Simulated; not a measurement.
# WSi2P4 monolayer in a perpendicular field

Wanted: the out-of-plane response of the WSi2P4 monolayer. A positive field points along +c.

Calculated with an electronic-structure code; plane-wave DFT, PBE-D3(BJ), built-in PAW (set soft_1); PAW set soft_1.

## (1) Set-up

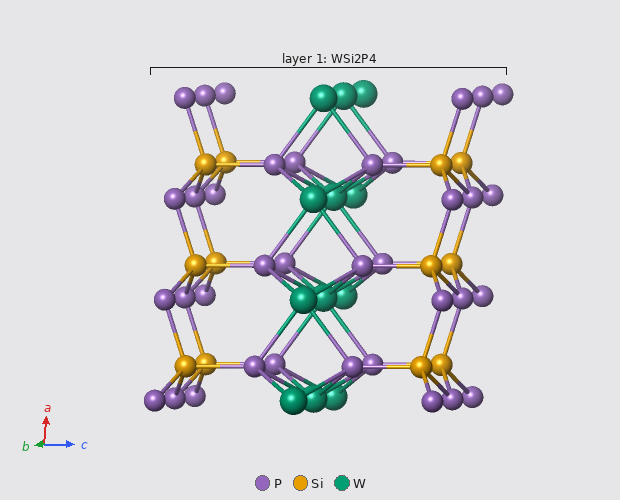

The starting structure, seen from the side, with the c axis across the page (phosphorus purple, silicon orange, tungsten teal). 3×2×1 cells are drawn. Bonds to atoms that aren't drawn are left out. Some periodic images of atoms are drawn too.

The cell holds 7 atoms: 4 P, 2 Si and 1 W. Its edges and angles: a = 3.480 Å, b = 3.480 Å, c = 48.011 Å, α = 90.0°, β = 90.0°, γ = 120.0°. Vacuum lies along c.

As a file:

```cif
data_structure
_symmetry_space_group_name_H-M 'P 1'
_symmetry_Int_Tables_number 1
_cell_length_a 3.4800
_cell_length_b 3.4800
_cell_length_c 48.0111
_cell_angle_alpha 90.000
_cell_angle_beta 90.000
_cell_angle_gamma 120.000
_cell_volume 503.54
loop_
_atom_site_label
_atom_site_type_symbol
_atom_site_fract_x
_atom_site_fract_y
_atom_site_fract_z
_atom_site_occupancy
P1 P 0.00000 0.00000 0.41136 1
Si2 Si 0.33333 0.66667 0.42479 1
P3 P 0.33333 0.66667 0.46873 1
W4 W 0.00000 0.00000 0.50000 1
P5 P 0.33333 0.66667 0.53127 1
Si6 Si 0.33333 0.66667 0.57521 1
P7 P 0.00000 0.00000 0.58864 1
```

## (2) Relaxation

The starting cell is a guess, so the in-plane lattice and the atoms are relaxed first, with the slab cut off from its images along the normal.

input.yaml

```yaml
crystal:
  lattice:
    - [3.48, 0.0, 0.0]
    - [-1.74, 3.0137684052, 0.0]
    - [0.0, 0.0, 48.0110506883]
  atoms:
    - { symbol: P, position: [0.0, 0.0, 0.4113636281] }
    - { symbol: Si, position: [0.3333333333, 0.6666666667, 0.4247863241] }
    - { symbol: P, position: [0.3333333333, 0.6666666667, 0.4687345395] }
    - { symbol: W, position: [0.0, 0.0, 0.5] }
    - { symbol: P, position: [0.3333333333, 0.6666666667, 0.5312654605] }
    - { symbol: Si, position: [0.3333333333, 0.6666666667, 0.5752136759] }
    - { symbol: P, position: [0.0, 0.0, 0.5886363719] }
  periodic: [true, true, false]
kpoints:
  mp_grid: { grid: [12, 12, 1] }
hamiltonian:
  xc: pbe
  dispersion: d3bj
  pseudopotentials: { kind: paw, paw: { folder: soft_1 } }
scf:
  occupations: { method: fermi_dirac, width: 0.05 }
  convergence: { dr2_threshold: 1.0e-09 }
relax:
  f_tol: 0.004
  max_steps: 90
  cell: {}
output:
  write_potential: true
  write_density: true
  volumetric_format: npy
```

Command:

```bash
$ dft run input.yaml --threads 2 --pin off --max-ram 3072MiB --backend cpu --events-out ev --progress --plain --runs-dir out
```

Numbers of over 12 decimals in the logs are rounded to 6 here.

The program printed:

```text
Warning: relax.cell: scf.convergence.dr2_threshold = 1e-9 eV is looser than the 2.04284727656e-10 eV advised for a relaxation that steers and ends on the stress (1e-10 eV for each atom of the cell: 7, times the square of relax.cell.stress_2d_tol = 0.05 N/m over 18.5 Å (the atoms' height at the walk's start and 5 Å past either face), 2.701e-2 GPa, over a crystal's default 0.05). What an SCF threshold leaves in a stress goes as its square root, and in the free energy as the threshold itself, and one threshold admits the most on a small cell: [figures from the program's tests cut] Set scf.convergence.dr2_threshold to 2.04284727656e-10 eV or tighter. [rest of the remark cut]
Engine: dft, aarch64-unknown-linux-gnu
Pseudopotentials: kind: paw
Pseudopotential: P, paw, valence charge 5, recommended cutoff 420 eV (normal), soft_1/P.paw
Pseudopotential: Si, paw, valence charge 4, recommended cutoff 420 eV (normal), soft_1/Si.paw
Pseudopotential: W, paw, valence charge 14, recommended cutoff 420 eV (normal), soft_1/W.paw
Functional definition: PBE
  parameter kappa = 0.804
  parameter beta = 0.066725
  exchange = pbe_x(kappa = kappa, mu = beta*pi^2/3)
  correlation = pbe_c(beta = beta)
Crystal: 7 atoms, lattice volume = 503.536 Å³
Basis set: ecut = 420 eV, 9839 PW (Γ), exchange–correlation on 48×48×648 points (8 copies of the dense FFT grid, shifted against one another)
Bands: 28, of which v1, the nominal top of the filled ones, is band 21 counted from 1 (20 counted from 0)
Symmetry: 12 space group operations
Space group: P-6m2 (ITA 187), of the structure as read, at distance tolerance 8.0e-5 Å
k-points: 19 of 144 (time reversal used)
Non-local potential: P, projectors of the file, l = 0: 2, l = 1: 2, l = 2: 1
Non-local potential: Si, projectors of the file, l = 0: 2, l = 1: 2, l = 2: 1
Non-local potential: W, projectors of the file, l = 0: 3, l = 1: 2, l = 2: 2, l = 3: 1
PAW form: soft (Blöchl's): semilocal exchange-correlation on the pseudo side does not see the compensation charge
PAW one-centre angular grid: P, 110 points (default); XC on 64 Gauss nodes
PAW one-centre angular grid: Si, 110 points (default); XC on 64 Gauss nodes
PAW one-centre angular grid: W, 590 points (default); XC on 64 Gauss nodes
Initial density: superposition of atomic densities (neutral atoms: chi_scale 0, normalization atom)
Initial wavefunctions: pseudopotential atomic-orbital guess
Functional: x = pbe(κ = 0.804, μ = 0.219515), c = pbe(β = 0.066725)
SCF iter   1: F=—  HF=-14684.068154 eV  |F-HF|=—  |Δ(HF+E_count)|=         —  Δρ=2.74e-2  dr2=4.61e0  ethr=3.10e-3  ⟨swp⟩=19.6  Hψ=5517  notcnv=0
preconditioner: auto → Resta (q_TF=auto, 1.803 Å⁻¹)  ε∞=2.3  [insulator: Δε(μ)=0.559 eV  Ē_g=8.560 eV  σ=0.050 eV  W_gap=0.99  n_scr=26 (ndim 8)  ℏωp=9.6 eV  f_vac=0.728  D(μ)=0.01/eV (n_scr^D=0)  ε∞_Penn≈2.3  vacuum switching on, ρ_ref=5.3e-3 e/Å³]
SCF iter   2: F=—  HF=-14682.995763 eV  |F-HF|=—  |Δ(HF+E_count)|=    1.07e0  Δρ=1.30e-2  dr2=1.03e0  ethr=3.10e-3  ⟨swp⟩=5.1  Hψ=1441  notcnv=0  defer=29
preconditioner: auto → LDOS  [metal: Δε(μ)=0.014 eV  Ē_g=8.343 eV  σ=0.050 eV  W_gap=0.07  n_scr=26 (ndim 8)  ℏωp=9.6 eV  f_vac=0.729  D(μ)=1.79/eV (n_scr^D=12)  β→1.0]
SCF iter   3: F=—  HF=-14682.806819 eV  |F-HF|=—  |Δ(HF+E_count)|=   1.89e-1  Δρ=3.07e-3  dr2=1.19e-1  ethr=2.45e-3  ⟨swp⟩=3.9  Hψ=1121  notcnv=0  defer=31
SCF iter   4: F=—  HF=-14682.810713 eV  |F-HF|=—  |Δ(HF+E_count)|=   3.89e-3  Δρ=1.45e-3  dr2=5.33e-2  ethr=2.84e-4  ⟨swp⟩=5.6  Hψ=1559  notcnv=0  defer=31
SCF iter   5: F=—  HF=-14682.800097 eV  |F-HF|=—  |Δ(HF+E_count)|=   1.06e-2  Δρ=3.98e-4  dr2=1.51e-3  ethr=1.27e-4  ⟨swp⟩=3.0  Hψ=970  notcnv=0  defer=30
SCF iter   6: F=—  HF=-14682.800701 eV  |F-HF|=—  |Δ(HF+E_count)|=   6.05e-4  Δρ=2.31e-4  dr2=6.45e-4  ethr=3.61e-6  ⟨swp⟩=3.9  Hψ=1332  notcnv=0  defer=30
SCF iter   7: F=—  HF=-14682.800743 eV  |F-HF|=—  |Δ(HF+E_count)|=   4.17e-5  Δρ=6.17e-5  dr2=3.43e-5  ethr=1.54e-6  ⟨swp⟩=2.6  Hψ=834  notcnv=0  defer=30
SCF iter   8: F=—  HF=-14682.800773 eV  |F-HF|=—  |Δ(HF+E_count)|=   3.00e-5  Δρ=2.07e-5  dr2=5.65e-6  ethr=8.16e-8  ⟨swp⟩=3.1  Hψ=1113  notcnv=0  defer=30
SCF iter   9: F=—  HF=-14682.800780 eV  |F-HF|=—  |Δ(HF+E_count)|=   6.44e-6  Δρ=3.95e-6  dr2=9.74e-8  ethr=1.35e-8  ⟨swp⟩=3.0  Hψ=1114  notcnv=0  defer=30
SCF iter  10: F=—  HF=-14682.800893 eV  |F-HF|=—  |Δ(HF+E_count)|=   1.14e-4  Δρ=1.06e-6  dr2=4.63e-9  ethr=2.32e-10  ⟨swp⟩=3.6  Hψ=1297  notcnv=0  defer=30
SCF iter  11: F=-14682.800893 eV  HF=-14682.800893 eV  |F-HF|=6.18e-11  |Δ(HF+E_count)|=   1.46e-8  Δρ=2.56e-7  dr2=5.37e-10  ethr=2.38e-12  ⟨swp⟩=14.3  Hψ=5033  notcnv=0
SCF 1 converged in 11 iterations: F = -14682.800893 eV  dr2 = 5.37e-10
  greatest PAW one-centre occupation: 0.999 electrons in one spin orbital (limit 2), on the W atom at site 3 (counted from 0), in its partial waves of l = 0
relax step   1: F+E_penalty+E_count = -14682.80089328 eV  Δ(F+E_penalty+E_count) = +0.000e0 eV  max|allowed force component| = 3.516e0 eV/Å  Δτ_max = 0.0000 Å  P = +5.606 N/m  Ω = 503.536 Å³  fix = [c, alpha, beta]  reactions: c +0.000 N/m  (11 SCF iters, accepted)
Crystal: 7 atoms, lattice volume = 500.182 Å³
Basis set: ecut = 420 eV, 9743 PW (Γ), exchange–correlation on 48×48×648 points (8 copies of the dense FFT grid, shifted against one another)
Initial density: handed on by an earlier stage of this run
Initial wavefunctions: those handed on with the density
iter 1 solved again at ethr=9.86e-4 eV; its pass at ethr=3.10e-3 eV (dr2=4.14e-1 eV) is discarded
SCF iter   1: F=—  HF=-14684.441185 eV  |F-HF|=—  |Δ(HF+E_count)|=         —  Δρ=6.54e-3  dr2=4.19e-1  ethr=9.86e-4  ⟨swp⟩=1.9  Hψ=5363  notcnv=0
preconditioner: auto → Resta (q_TF=auto, 1.805 Å⁻¹)  ε∞=2.4  [insulator: Δε(μ)=0.578 eV  Ē_g=8.318 eV  σ=0.050 eV  W_gap=0.99  n_scr=26 (ndim 8)  ℏωp=9.7 eV  f_vac=0.726  D(μ)=0.01/eV (n_scr^D=0)  ε∞_Penn≈2.4  vacuum switching on, ρ_ref=5.0e-3 e/Å³]
SCF iter   2: F=—  HF=-14684.369903 eV  |F-HF|=—  |Δ(HF+E_count)|=   7.13e-2  Δρ=3.42e-3  dr2=1.11e-1  ethr=9.86e-4  ⟨swp⟩=3.9  Hψ=1274  notcnv=0
SCF iter   3: F=—  HF=-14684.353954 eV  |F-HF|=—  |Δ(HF+E_count)|=   1.59e-2  Δρ=1.95e-3  dr2=2.78e-2  ethr=2.63e-4  ⟨swp⟩=4.3  Hψ=1197  notcnv=0  defer=20
SCF iter   4: F=—  HF=-14684.352131 eV  |F-HF|=—  |Δ(HF+E_count)|=   1.82e-3  Δρ=8.65e-4  dr2=1.91e-2  ethr=6.62e-5  ⟨swp⟩=3.8  Hψ=1181  notcnv=0  defer=27
SCF iter   5: F=—  HF=-14684.349795 eV  |F-HF|=—  |Δ(HF+E_count)|=   2.34e-3  Δρ=2.70e-4  dr2=4.36e-4  ethr=4.55e-5  ⟨swp⟩=2.6  Hψ=719  notcnv=0  defer=27
[...]
SCF iter   4: F=—  HF=-14684.624427 eV  |F-HF|=—  |Δ(HF+E_count)|=   2.43e-3  Δρ=8.38e-4  dr2=7.23e-3  ethr=9.66e-5  ⟨swp⟩=2.6  Hψ=838  notcnv=0  defer=32
SCF iter   5: F=—  HF=-14684.623806 eV  |F-HF|=—  |Δ(HF+E_count)|=   6.20e-4  Δρ=3.11e-4  dr2=5.38e-4  ethr=1.72e-5  ⟨swp⟩=3.2  Hψ=917  notcnv=0  defer=32
SCF iter   6: F=—  HF=-14684.623850 eV  |F-HF|=—  |Δ(HF+E_count)|=   4.40e-5  Δρ=1.99e-4  dr2=3.79e-4  ethr=1.28e-6  ⟨swp⟩=3.1  Hψ=1105  notcnv=0  defer=32
SCF iter   7: F=—  HF=-14684.623745 eV  |F-HF|=—  |Δ(HF+E_count)|=   1.05e-4  Δρ=6.74e-5  dr2=3.95e-5  ethr=9.03e-7  ⟨swp⟩=2.8  Hψ=920  notcnv=0  defer=32
SCF iter   8: F=—  HF=-14684.623769 eV  |F-HF|=—  |Δ(HF+E_count)|=   2.42e-5  Δρ=1.16e-5  dr2=1.08e-6  ethr=9.40e-8  ⟨swp⟩=3.2  Hψ=1104  notcnv=0  defer=32
SCF iter   9: F=—  HF=-14684.623883 eV  |F-HF|=—  |Δ(HF+E_count)|=   1.14e-4  Δρ=3.95e-6  dr2=1.35e-7  ethr=2.56e-9  ⟨swp⟩=3.8  Hψ=1368  notcnv=0  defer=32
SCF iter  10: F=—  HF=-14684.623883 eV  |F-HF|=—  |Δ(HF+E_count)|=   2.66e-8  Δρ=5.65e-7  dr2=2.23e-9  ethr=3.22e-10  ⟨swp⟩=3.3  Hψ=1044  notcnv=0  defer=32
SCF iter  11: F=-14684.623883 eV  HF=-14684.623883 eV  |F-HF|=6.18e-11  |Δ(HF+E_count)|=  5.46e-12  Δρ=8.81e-8  dr2=3.27e-11  ethr=2.38e-12  ⟨swp⟩=14.2  Hψ=4959  notcnv=0
SCF 3 converged in 11 iterations: F = -14684.623883 eV  dr2 = 3.27e-11
relax step   3: F+E_penalty+E_count = -14684.62388315 eV  Δ(F+E_penalty+E_count) = -2.738e-1 eV  max|allowed force component| = 5.193e-1 eV/Å  Δτ_max = 0.1947 Å  P = -0.663 N/m  Ω = 491.660 Å³  energy of the carried Pulay correction = +2.791e-4 eV  fix = [c, alpha, beta]  reactions: c -0.000 N/m  (11 SCF iters, accepted)
[...]
relax step   4: F+E_penalty+E_count = -14684.65863880 eV  Δ(F+E_penalty+E_count) = -3.476e-2 eV  max|allowed force component| = 1.294e-1 eV/Å  Δτ_max = 0.0765 Å  P = -0.392 N/m  Ω = 487.020 Å³  energy of the carried Pulay correction = +3.900e-4 eV  fix = [c, alpha, beta]  reactions: c -0.000 N/m  (10 SCF iters, accepted)
[...]
relax step   5: F+E_penalty+E_count = -14684.65988774 eV  Δ(F+E_penalty+E_count) = -1.249e-3 eV  max|allowed force component| = 1.524e-2 eV/Å  Δτ_max = 0.0070 Å  P = +0.013 N/m  Ω = 486.256 Å³  energy of the carried Pulay correction = +4.083e-4 eV  fix = [c, alpha, beta]  reactions: c +0.000 N/m  (8 SCF iters, accepted)
[...]
relax step   6: F+E_penalty+E_count = -14684.65990175 eV  Δ(F+E_penalty+E_count) = -1.401e-5 eV  max|allowed force component| = 3.016e-3 eV/Å  Δτ_max = 0.0012 Å  P = +0.008 N/m  Ω = 486.405 Å³  energy of the carried Pulay correction = +4.047e-4 eV  fix = [c, alpha, beta]  reactions: c +0.000 N/m  (7 SCF iters, accepted)
Initial wavefunctions: pseudopotential atomic-orbital guess (no wavefunctions were taken with the density)
iter 1 solved again at ethr=3.07e-7 eV; its pass at ethr=3.10e-3 eV (dr2=1.29e-4 eV) is discarded
SCF iter   1: F=—  HF=-14684.659582 eV  |F-HF|=—  |Δ(HF+E_count)|=         —  Δρ=1.58e-5  dr2=1.71e-7  ethr=3.07e-7  ⟨swp⟩=7.0  Hψ=8365  notcnv=0
preconditioner: auto → Resta (q_TF=auto, 1.814 Å⁻¹)  ε∞=2.4  [insulator: Δε(μ)=0.936 eV  Ē_g=8.215 eV  σ=0.050 eV  W_gap=1.00  n_scr=26 (ndim 8)  ℏωp=9.8 eV  f_vac=0.717  D(μ)=0.00/eV (n_scr^D=0)  ε∞_Penn≈2.4  vacuum switching on, ρ_ref=4.9e-3 e/Å³]
SCF iter   2: F=—  HF=-14684.659520 eV  |F-HF|=—  |Δ(HF+E_count)|=   6.18e-5  Δρ=7.99e-6  dr2=5.60e-8  ethr=4.07e-10  ⟨swp⟩=4.7  Hψ=1729  notcnv=0
SCF iter   3: F=—  HF=-14684.659520 eV  |F-HF|=—  |Δ(HF+E_count)|=   5.51e-8  Δρ=2.72e-6  dr2=6.14e-8  ethr=1.33e-10  ⟨swp⟩=3.1  Hψ=1108  notcnv=0
SCF iter   4: F=—  HF=-14684.659520 eV  |F-HF|=—  |Δ(HF+E_count)|=   1.63e-9  Δρ=7.52e-7  dr2=1.31e-8  ethr=1.33e-10  ⟨swp⟩=2.6  Hψ=729  notcnv=0
SCF iter   5: F=-14684.659520 eV  HF=-14684.659520 eV  |F-HF|=4.37e-11  |Δ(HF+E_count)|=   1.07e-9  Δρ=3.39e-7  dr2=3.14e-10  ethr=2.38e-12  ⟨swp⟩=17.9  Hψ=5543  notcnv=0
SCF 7 converged in 5 iterations: F = -14684.659520 eV  dr2 = 3.14e-10
relax step   7: F+E_penalty+E_count = -14684.65952039 eV  Δ(F+E_penalty+E_count) = +3.814e-4 eV  max|allowed force component| = 2.896e-3 eV/Å  Δτ_max = 0.0000 Å  P = +0.007 N/m  Ω = 486.405 Å³  fix = [c, alpha, beta]  reactions: c +0.000 N/m  stress off target by 6.97e-3 N/m on what of the cell is left free  SCF on the basis re-selected at this cell (its energy is not comparable with the rows above)  (5 SCF iters)
basis re-selected at this cell: Δ(F+E_penalty+E_count) = +3.814e-4 eV, ΔP = -0.001 N/m vs the last step (what re-selecting the basis moved, of the pressure what is left beyond the Pulay correction that the steps carried, after the strain that the cell walked since its last selection, with what the two solves' SCF thresholds leave and, on support functions, any second-order correction that the steps lacked; it is no m [...]
SCF converged after 5 iterations
Free energy (F): -14684.659520 eV
Harris-Foulkes:  -14684.659520 eV  (|F-HF|=4.37e-11)
Internal energy: -14684.659518 eV  (E = F + TS)
E sigma→0 (E₀):  -14684.659519 eV
Entropy (-TS):   -0.000003 eV (-0.000 meV/atom)
Fermi energy:    -4.777548 eV
--- Per-component energies (eV) ---
  E_band       = -778.220796
  E_kinetic    = 784.820928
  E_local      = -137591.009269  (includes V_loc(G=0)·N_el)
  E_nonlocal   = 149.734948
  E_hartree    = 68324.170593
  E_xc         = -674.600960
  E_vxc        = -574.079928  (∫ρ·V_xc dr)
  E_paw        = -11833.669170  (= ΣΔE_a)
  E_vpaw       = -196.029232  (= ΣTr[D̂ρ^β])
  E_aug_tail   = 0.000228  (compensation charges beyond the density's cutoff)
  E_ewald      = 66158.409408
  E_disp       = -2.516223  (pairwise vdW)
  E_smearing   = -0.000003  (= −TS)
  E_closure    = 0.000000  (closes the sum)
  Σ components = -14684.659520   (vs F -14684.659520, Δ=0.00e0)
--- Forces (eV/Å), atoms counted from 1 ---
  atom   1  P      0.00000000     0.00000000    -0.00115904
  atom   2  Si    -0.00000000    -0.00000000    -0.00178876
  atom   3  P      0.00000000     0.00000000     0.00289605
  atom   4  W     -0.00000000    -0.00000000    -0.00000000
  atom   5  P      0.00000000     0.00000000    -0.00289605
  atom   6  Si    -0.00000000    -0.00000000     0.00178876
  atom   7  P     -0.00000000     0.00000000     0.00115904
  max |Σ_I F_I| component: 3.38e-16 eV/Å
--- 2D stress c σ (N/m, compression-positive) ---
        0.006974      -0.000000      -0.000000
       -0.000000       0.006974      -0.000000
       -0.000000      -0.000000       0.000000
  P = ½ c Tr σ = 0.0070 N/m
--- Band table (eV; the first three rows and the last of 19) ---
  k-point 0: bands = [... 17 lower, -6.0780, -5.9964, -5.9964, -5.5851, -2.5087, -2.5087, -2.2436, -2.2436, ... 3 higher]
  k-point 1: bands = [... 17 lower, -6.2832, -6.2382, -6.1854, -5.5715, -2.7240, -2.5701, -2.2924, -2.1828, ... 3 higher]
  k-point 2: bands = [... 17 lower, -6.7241, -6.6019, -6.3910, -5.7399, -3.1285, -3.0429, -2.3069, -2.0302, ... 3 higher]
  k-point 18: bands = [... 17 lower, -8.1861, -7.0110, -6.2851, -5.2444, -4.3079, -3.7529, -3.5864, -2.8236, ... 3 higher]
  the weakly bound empty levels are not read free of the cell's end (no_gap_told)
--- Relaxed structure (6 steps of the walk, 6 accepted, 1 SCFs on fresh bases) ---
  F+E_penalty+E_count = -14684.65952039 eV   max|allowed force component| = 2.896e-3 eV/Å   (the final SCF, on the basis selected at the relaxed cell)
  cell:  # Å, volume = 486.4054 Å³
    - [3.420293, 0.0, 0]
    - [-1.710146, 2.962060, 0]
    - [0, 0, 48.0110506883]
  atoms:
    - { symbol: P, position: [1.3013262601077619e-17, -5.135725556199064e-17, 0.401807] }
    - { symbol: Si, position: [0.333333, 0.666667, 0.423496] }
    - { symbol: P, position: [0.333333, 0.666667, 0.470095] }
    - { symbol: W, position: [1.0573552618554944e-17, -5.135725556199064e-17, 0.5] }
    - { symbol: P, position: [0.333333, 0.666667, 0.529905] }
    - { symbol: Si, position: [0.333333, 0.666667, 0.576504] }
    - { symbol: P, position: [8.133842636032423e-18, -5.135725556199064e-17, 0.598193] }
```

Elapsed: 98 s, on 2 threads of Arm Neoverse V2, shared host; peak memory 0.7 GiB.

Step by step:

```tsv
step	energy less that of the first step (eV)	largest force component (eV/Å)	volume (Å³)
1	0.0000	3.5160	503.54
2	-1.5492	1.4361	500.18
3	-1.8230	0.5193	491.66
4	-1.8577	0.1294	487.02
5	-1.8590	0.0152	486.26
6	-1.8590	0.0030	486.41
7*	-1.8586	0.0029	486.41
```

Relaxation steps marked * repeat the geometry before them on a plane-wave basis chosen anew for their cell, so energy and pressure can jump there.

The run keeps the 12 symmetry operations that it works with, so distortions that break them were not tested.

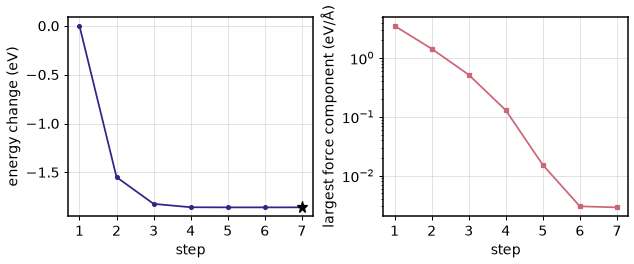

Energy and largest force along the relaxation. Stars mark steps on a basis chosen anew.

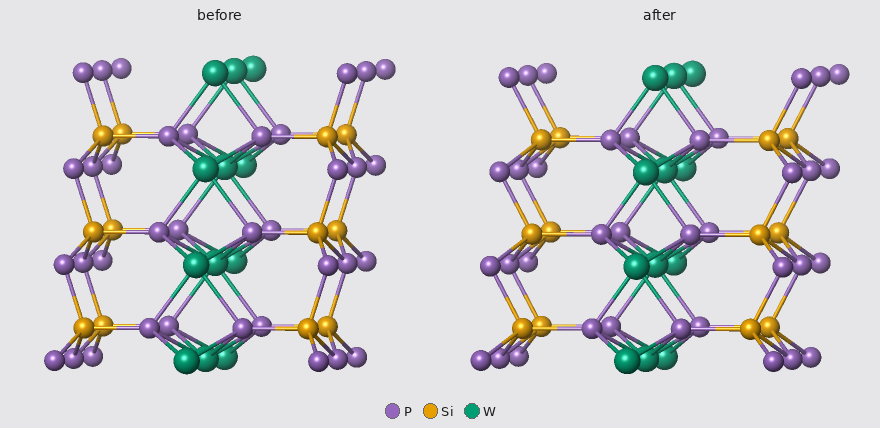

Before and after, at one scale. Bonds to atoms that aren't drawn are left out.

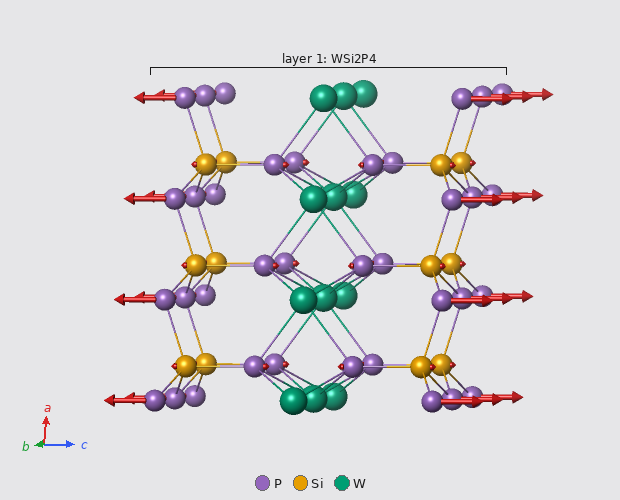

Displacements in the relaxation, exaggerated, measured against the changing cell; the longest in the cell stands for 0.46 Å. Bonds to atoms that aren't drawn are left out. 3×2×1 cells are drawn. Some periodic images of atoms are drawn too.

```tsv
cell as run	before	after	change
a (Å)	3.480	3.420	-1.7 %
b (Å)	3.480	3.420	-1.7 %
```

The atoms that moved most (Å, along periodic axes as changes of fractional coordinates times the final cell, across vacuum about the mean position):

```tsv
atom	dx	dy	dz	length
P1	0.000	0.000	-0.459	0.459
P7	0.000	0.000	0.459	0.459
P3	0.000	0.000	0.065	0.065
P5	0.000	0.000	-0.065	0.065
Si6	0.000	0.000	0.062	0.062
Si2	0.000	0.000	-0.062	0.062
```

The lattice constant a goes from 3.480 to 3.420 Å.

(Continued in part 2 of 2.)

[Logs are printed without paths, hosts, clocks, repeated set-up lines and the standing remarks that a program may print on its own settings, such as how far it seeks lower states.]

[Hosts, paths, dates, database ids (printed as entryN), source tags and the programs' standing remarks are cut or masked in the printed files.]

[Maps of the electrostatic potential energy from the program leave out the sawtooth potential of an applied field or a dipole correction, so their vacuum need not be flat; planar profiles and work functions include it.]
